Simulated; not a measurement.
H2Te···COS (SMILES [TeH2].O=C=S)

Input file:

```
crystal:
  periodic: [false, false, false]
  atoms:
    - {symbol: Te, position_ang: [0.302191, -0.985707, -1.594663]}
    - {symbol: H, position_ang: [0.982282, -0.292306, -2.936021]}
    - {symbol: H, position_ang: [-0.963135, 0.078473, -1.670565]}
    - {symbol: O, position_ang: [-1.087971, -0.346145, 1.693893]}
    - {symbol: C, position_ang: [-0.208868, 0.322259, 2.027798]}
    - {symbol: S, position_ang: [0.975502, 1.223426, 2.479558]}
basis:
  gaussian: {orbitals: "def2-TZVPPD.json"}
hamiltonian: {xc: pbe0, dispersion: d4}
output: {orbitals: {seedname: orbitals}}
```

Launched as:

```sh
dft run in.yaml --threads 4 --pin off --events-out ev --progress --plain --max-ram 9574MiB
```

Geometry: PBE0-D4/def2-TZVP; core potentials replace the inner electrons of Te.

Theory: RKS PBE0-D4/def2-TZVPPD.

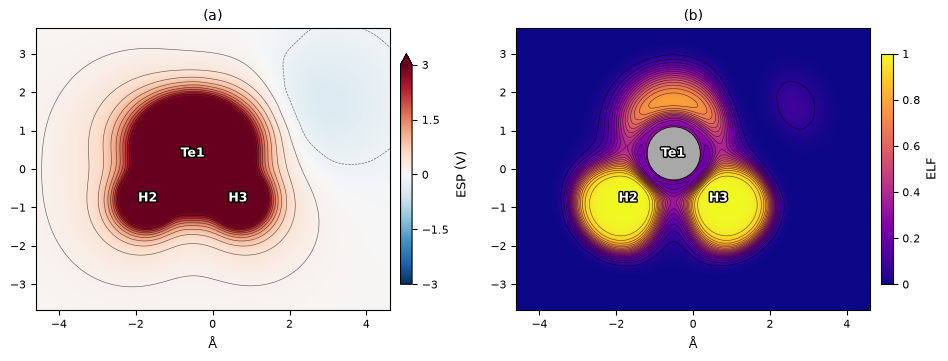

Figure 1. (a) molecular electrostatic potential; (b) electron localisation function on the plane of atoms H2, Te1 and H3. Grey discs cover the atomic cores in the ELF map.

What does the map show?

Answer.
- The plane passes through Te and H nuclei.
- Te–H (1.66 Å): the ELF climbs to about 1 towards the hydrogen, as it does in any bond to H.
- The ELF also peaks beside Te1, away from the bonds: lone-pair regions.
- Outside the dense part of the complex the potential is most negative (−0.4 V) near O4, which lies off the plane.

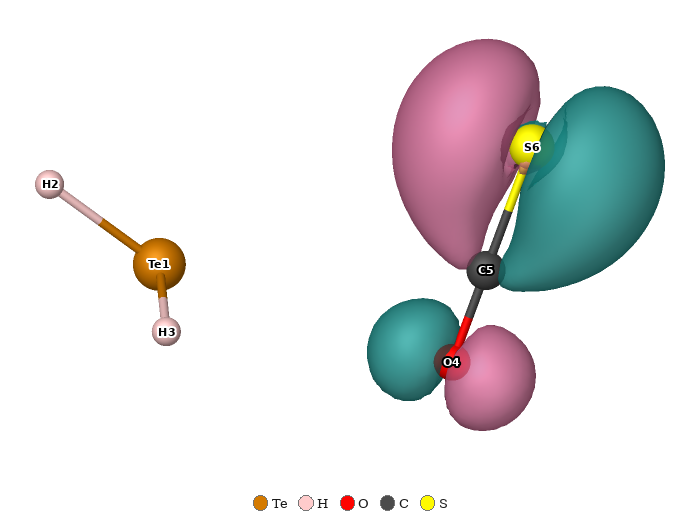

Figure 2. The HOMO−1 at ±0.15 Å⁻³ᐟ² (teal and pink are the two phases), seen across its widest extent.

Where does this orbital lie, and at what energy?

Answer. By Hirshfeld shares it lies mainly on S6 (about 70 %), O4 (about 20 %) and C5 (about 15 %); largely a lone pair of S6. Its energy is −8.67 eV.

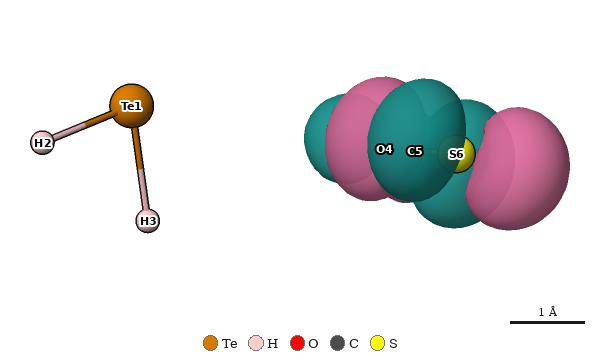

Figure 3. The LUMO at ±0.15 Å⁻³ᐟ² (teal and pink are the two phases), seen from one side.

Describe this orbital and give its energy.

Answer. By Hirshfeld shares it lies mainly on S6 (about 35 %), C5 (about 35 %) and O4 (about 20 %); π-antibonding (π*) across S6–C5. Its energy is −0.95 eV.

The PBE0-D4/def2-TZVPPD run behind this (6 atoms in its input) took 1.2 s of wall time on 4 threads of Intel Xeon 6975P-C. The host was shared with other jobs. The program was a development build.
